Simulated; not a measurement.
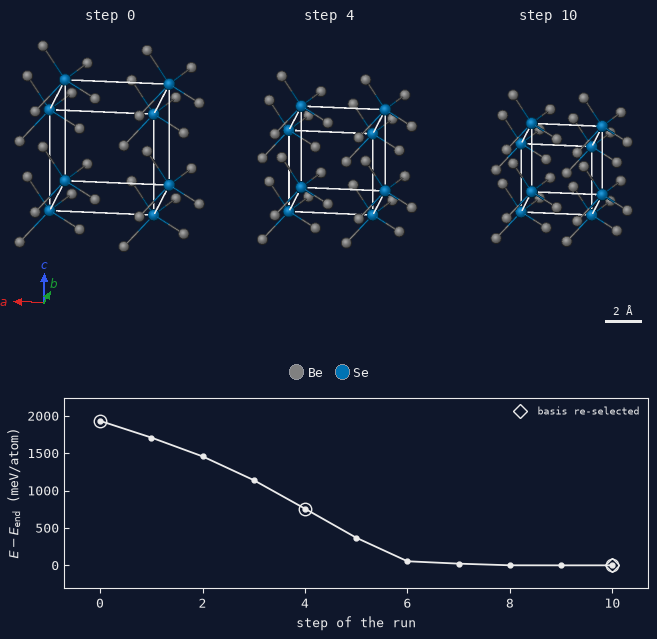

Frames of a relaxation of a crystal of Be₄Se (a generated structure, set up in P-43m) (coarse preliminary run), marked on the history of the run. The picture is a ball-and-stick view of the cell of the calculation, seen from a free direction.

All numbers below come from DFT PBE, scalar-relativistic, plane waves, PAW.

Input file:
```yaml
crystal:
  lattice:
    - [5.8989939, 0.0, 0.0]
    - [0.0, 5.8989939, 0.0]
    - [0.0, 0.0, 5.8989939]
  atoms:
    - { symbol: Be, position: [0.25, 0.25, 0.25] }
    - { symbol: Be, position: [0.75, 0.75, 0.25] }
    - { symbol: Be, position: [0.75, 0.25, 0.75] }
    - { symbol: Be, position: [0.25, 0.75, 0.75] }
    - { symbol: Se, position: [0.0, 0.0, 0.0] }
basis:
  ecutwfc: 420
kpoints:
  mp_grid: { grid: [4, 4, 4] }
hamiltonian:
  xc: pbe
scf:
  occupations: { method: gaussian, width: 0.1 }
  lower_state_search: "off"
output:
  forces: true
  stress: true
  eigenvalues: true
relax:
  adjacent_minimum: "off"
  f_tol: 0.04
  max_steps: 70
  cell: { stress_tol: 0.4 }
```

Launched with:
```bash
dft run input.yaml --threads 1 --pin off --max-ram 2048MiB --backend cpu --events-out ev --progress --plain --runs-dir out
```

What happens along the run?

The largest moves relative to the cell, 0.40 Å, are those of Be1, Be2, Be3 and Be4. Be1 goes along [1 1 1]. Se stays in place. The drawn cell changes as follows: a = b = c 5.899 → 3.999 Å (−32.2 %); the volume changes by −68.9 %. Among the contacts that change: Be1–Se5 2.554 → 2.136 Å. The space group stays P-43m (No. 215). After 9 accepted moves (10 points after the start) the energy has fallen by 1934 meV per atom. Largest force component: 0.25 eV/Å at the start, 0.0033 eV/Å at the end. Pressure: −5.56 GPa at the start and −0.02 GPa at the end. The SCF was repeated once at an unchanged geometry on a basis and grid sized afresh for the cell, which shifted the energy by 0.3 meV per atom at most. The run took 41 s on 1 thread of Arm Neoverse V1, with other jobs on the host, peak memory 0.4 GiB. Energy changes below include the shifts from bases selected anew. From step 0 to 4: Be atoms move most (0.20 Å), volume −47.8 %, energy −1175 meV per atom. From step 4 to 10: Be atoms move most (0.23 Å), volume −40.3 %, energy −758 meV per atom.
